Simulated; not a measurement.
```xyz
8
charge 1, multiplicity 1
C    -0.6737    0.9014   -0.3425
O     0.4478   -0.0678   -0.3195
Si    0.6534   -1.7023    0.4443
H    -0.9707    1.0363   -1.3798
H    -0.3201    1.8243    0.1109
H    -1.4646    0.4446    0.2443
H     1.2085    0.2649   -0.8218
H    -0.7540   -1.5820    0.9885
```

What structure does this define?

It has 8 atoms: 1 carbon, 5 hydrogen, 1 oxygen and 1 silicon (CH₅OSi⁺). This geometry has Cs symmetry. Coordination: 1 C tetrahedral; 1 O trigonal planar; 1 Si bent.

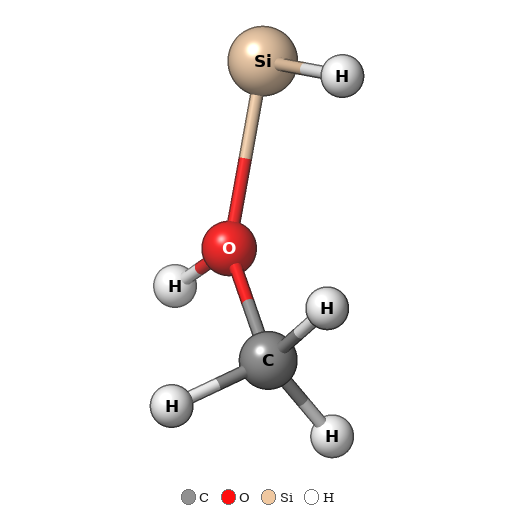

The picture comes from a calculation with the program.

Run time: a run of the B3LYP-D4/def2-TZVPP calculation behind this (8 atoms in its input) took 5.5 s (wall time) on 2 threads of AMD EPYC. The host was shared with other jobs. The program was a development build.
